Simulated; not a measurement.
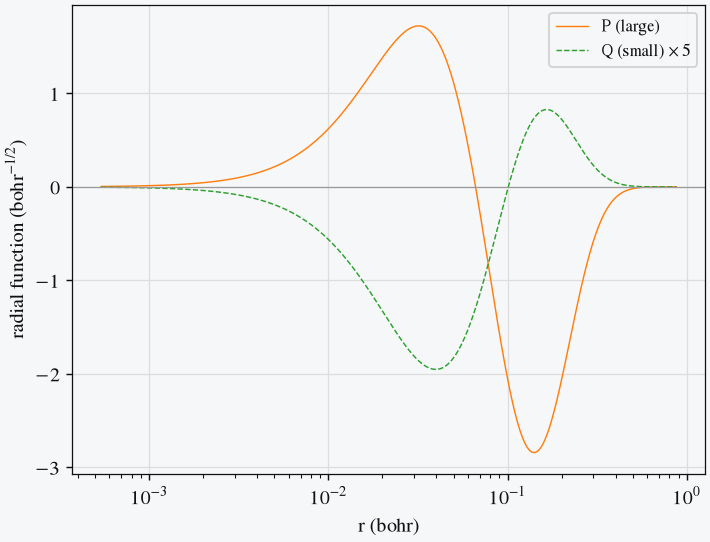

The Np⁶³⁺ ion; electrons: [Ar] 3d10 4s2. Theory: Dirac Kohn-Sham, LB94 model potential, spin-unpolarised, spherical densities, finite nucleus (computed with the in-house radial solver).

The plot shows the large and small radial components of one occupied spinor.

Q: Which spinor (n, l, j) is it?

Answer: It is 3p3/2. The spinor has κ = −2: the large component has l = 1 and 1 radial node (r = 0.0662 bohr), the small one has l = 2. The small component carries 0.96 % of the norm; ⟨r⟩ = 0.150 bohr and the eigenvalue is −8085 eV. The nodes of P give n − l − 1 and its extent picks the shell; Q has as many nodes as P for κ < 0 and one more for κ > 0.

The run behind this took 0.15 s of wall time on one thread (processor not recorded).
